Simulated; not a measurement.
```sh
dft run in.yaml --threads 2 --pin off --events-out ev --progress --plain --max-ram 3481MiB
```

```yaml
crystal:
  periodic: [false, false, false]
  atoms:
    - {symbol: C, position_ang: [-0.995780, -1.306653, 0.354252]}
    - {symbol: Si, position_ang: [-0.298146, 0.081783, -0.037999]}
    - {symbol: Se, position_ang: [0.798203, 2.018710, -0.029092]}
    - {symbol: H, position_ang: [-1.519572, -2.259672, 0.485988]}
    - {symbol: H, position_ang: [1.975694, 1.462621, -0.588760]}
basis:
  gaussian: {orbitals: def2-TZVPP}
hamiltonian: {xc: r2scan, dispersion: d4}
output: {forces: true}
```

Geometry: a frame of the PBE0-D4/def2-SVP trajectory.

Describe the molecule in this file.

It has 5 atoms: 1 carbon, 2 hydrogen, 1 selenium and 1 silicon (CH2SeSi). SMILES: `C#[Si][SeH]`. Coordination, clear cases only: 1 C linear; 1 Se bent.

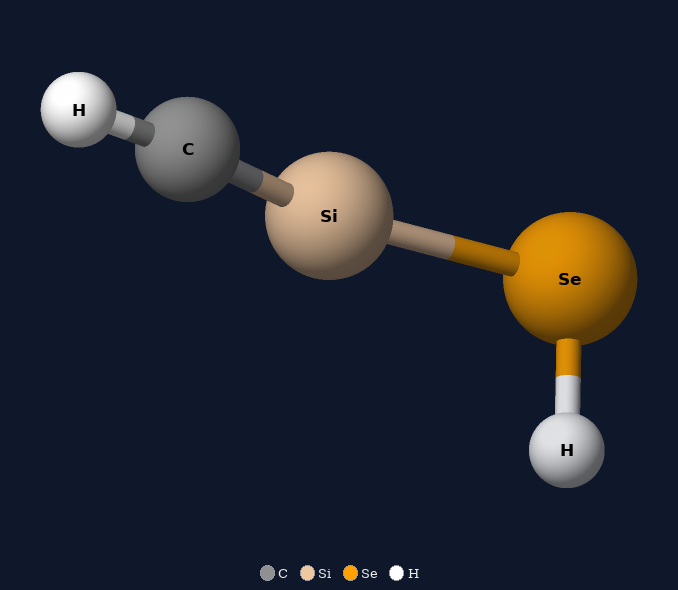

Timing: the calculation behind this (5 atoms in its input) took 6 s of wall time on 2 threads of Intel Xeon at 2.5 GHz. The host was shared with other jobs. The program was a development build.
